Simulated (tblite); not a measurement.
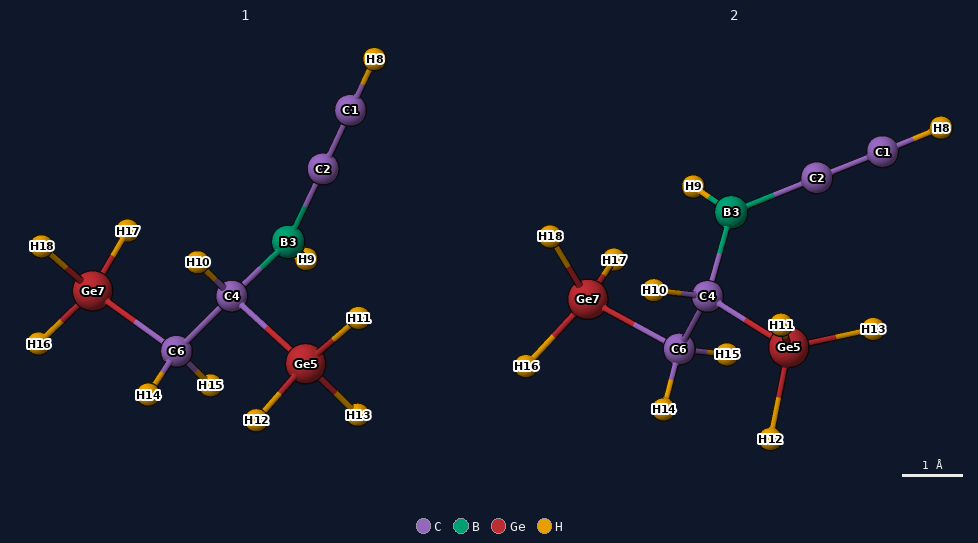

Two geometries of C4H11BGe2, drawn at one scale. One is the start of a relaxation, the other its converged end. Style: ball-and-stick. Shown at a tilt.

All numbers below come from GFN2-xTB geometry optimisation, gas phase (tblite). 

> Which geometry has the lower energy?

Structure 1 is the relaxed one. The energy falls by 16.3 kcal/mol in 176 geometry steps. The atom that moves furthest after the best rigid fit is H9 (2.21 Å). Largest moves by element: H 2.21 Å, C 1.07 Å, B 1.04 Å, Ge 0.33 Å. Near-neighbour distances that change, for instance: C4–Ge5 1.925 → 2.004 Å, Ge5–H12 1.573 → 1.506 Å, Ge7–H16 1.562 → 1.499 Å, Ge5–H11 1.554 → 1.499 Å. Among the angles between lasting bonds that change: B3–C4–Ge5 114.3° → 104.3°, B3–C4–C6 110.1° → 116.8°, H12–Ge5–H13 111.4° → 106.0°. Among other motions, groups turn about C6–Ge7 by about 45°, C4–Ge5 by about 25°.

The GFN2-xTB geometry optimisation behind this (18 atoms in its input) took 2.3 s (wall time) on one thread of Arm Neoverse N1, with a peak memory of 0.18 GiB. The host was shared, so the time is rough.
